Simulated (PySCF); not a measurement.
**C₅H₅N₃ (SMILES N#C/C(=C\[C]=[N-])CN) (charge −1, doublet): density, localisation and related maps**

Input file:

```
{"job": {"kind": "epr", "basis": "pcH-1"}, "charge": -1, "multiplicity": 2}
N      0.529385     2.257841    -1.638872
C      0.439252     1.243735    -1.065048
C      0.232499     0.052815    -0.417683
C      1.233787    -0.656638     0.283461
C      2.543316    -0.293101     0.413748
N      3.673619    -0.040069     0.572149
C     -1.187974    -0.444089    -0.367258
N     -1.988613     0.118823     0.741101
H      0.946906    -1.591230     0.759849
H     -1.206807    -1.533782    -0.240400
H     -1.722870    -0.193558    -1.291089
H     -1.482773    -0.050037     1.609096
H     -2.014115     1.129776     0.623217
```

Launched as:

```sh
OMP_NUM_THREADS=1 python probes_run.py task.json out
```

Geometry: GFN2-xTB.

The calculation used UKS B3LYP, pcH-1 on C H N, non-relativistic, mean-field spin-orbit, GIAO (PySCF).

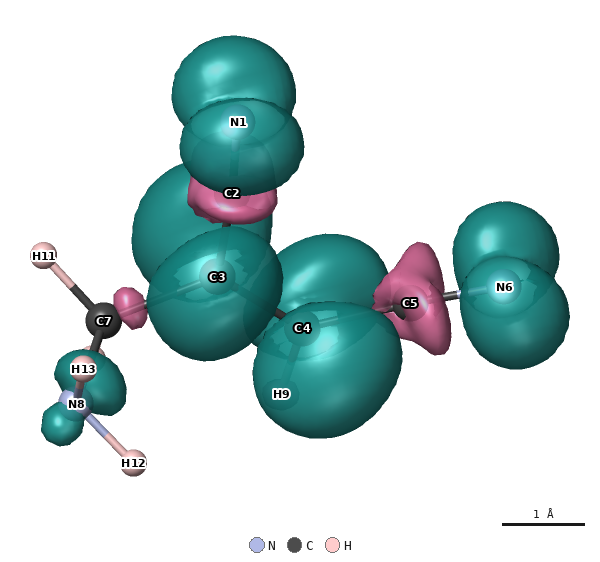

Figure 1. Isosurfaces of the spin density (α minus β) at +0.015 (teal) and −0.015 e/Å³ (pink), seen at a tilt.

Question: Which atoms carry the spin?

Answer: The unpaired spin (1 electron) lies mostly on C4 (about 0.2), C3 (about 0.2), N1 (about 0.2) and N6 (about 0.2), in electrons by Hirshfeld's partition.

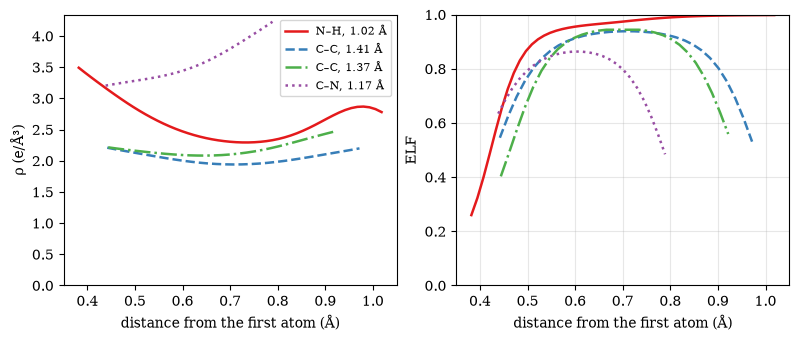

Figure 2. Total electron density and electron localisation function along straight lines between neighbouring atoms. The curves leave out the atomic cores.

Question: What can be read from the curves?

Answer: N–H (1.02 Å): ρ is about 2.8 e/Å³ halfway; the ELF climbs to about 1 towards the hydrogen, as it does in any bond to H: a covalent bond by its length.
C–C (1.41 Å): ρ at the midpoint is about 1.9 e/Å³; the ELF peaks at about 0.95 between the atoms; a covalent bond.
C–C (1.37 Å): ρ is about 2.1 e/Å³ halfway; the ELF peaks at about 0.95 between the atoms, as expected for localised, covalent bonding.
C–N (1.17 Å): ρ at the midpoint is about 3.4 e/Å³; the ELF peaks at about 0.85 between the atoms; a multiple bond.

The PySCF run behind this (13 atoms in its input) took 52 s of wall time on one thread of Arm Neoverse V1, with a peak memory of 0.92 GiB. The host was shared with other jobs, which can slow a run.
